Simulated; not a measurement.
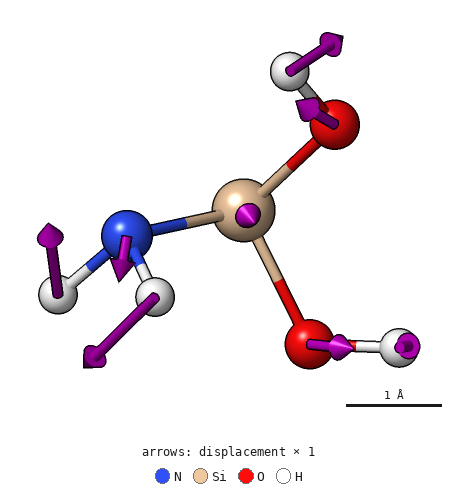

A relaxation of SiNH₄O₂ (multiplicity 2) (coarse preliminary run). The starting structure is drawn; purple arrows show the displacements, at their true length. The two geometries are superimposed by the best rigid fit.

Style: ball-and-stick. Shown at a tilt.

The start comes from a force field.

Level of theory: UKS PBE-D4/def2-SVP. (force threshold 0.03 eV/Å; at most 200 steps)

Describe the change and its energy.

Over 27 accepted moves (35 points after the start) the energy falls by 111.7 kJ/mol. The largest force component goes from 5.2 to 0.016 eV/Å. The line search rejected the trial steps at points 4, 8, 12, 20, 22, 25, 32, 33 of the run, counted from 0. The atom that moves furthest after the best rigid fit is an H atom (1.47 Å). Largest moves by element: H 1.47 Å, O 0.67 Å, N 0.51 Å, Si 0.40 Å. Among the contacts that change: O–Si 1.575 → 1.693 Å, N–Si 1.649 → 1.733 Å, O–Si 1.616 → 1.693 Å, H–N 1.084 → 1.022 Å. Among the angles between lasting bonds that change: Si–N–H 106.5° → 119.3°, H–N–H 99.9° → 111.8°, O–Si–O 105.7° → 115.8°. Among other motions, groups turn about O–Si by about 125°, O–Si by about 75°.

A run of the calculation behind this (8 atoms in its input) took 34 s on 4 threads of Arm Neoverse V2. Command: `dft run in.yaml --threads 4 --pin off --events-out ev --progress --plain --max-ram 10444MiB`. The host was shared, so the time is rough. The program was a development build.
